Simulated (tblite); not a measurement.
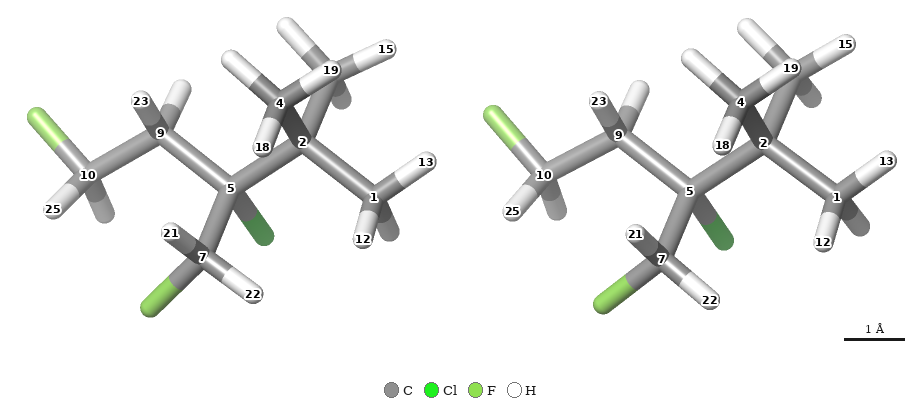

Two geometries of C₈H₁₅ClF₂, drawn at one scale. One is the start of a relaxation, the other its converged end. Style: stick. Shown at a tilt.

The calculation used GFN2-xTB geometry optimisation, gas phase in tblite 0.8.0. 

**Which one is relaxed?**

The left one is the relaxed one. The energy falls by 16.3 kJ/mol in 44 geometry steps. The largest move after the best rigid fit is that of an H atom, 0.20 Å. Largest moves by element: H 0.20 Å, F 0.14 Å, Cl 0.09 Å, C 0.07 Å. Among the contacts that change: C–C 1.604 → 1.563 Å, C–Cl 1.833 → 1.809 Å, C–C 1.556 → 1.532 Å, C–H 1.106 → 1.087 Å. Bond angles that change, for instance: C–C–H 111.3° → 108.6°, H–C–H 108.1° → 110.5°, C–C–C 117.5° → 115.2°. Cost: 0.83 s on 2 threads of Intel(R) Xeon(R) Platinum 8259CL CPU @ 2.50GHz, on a shared host.
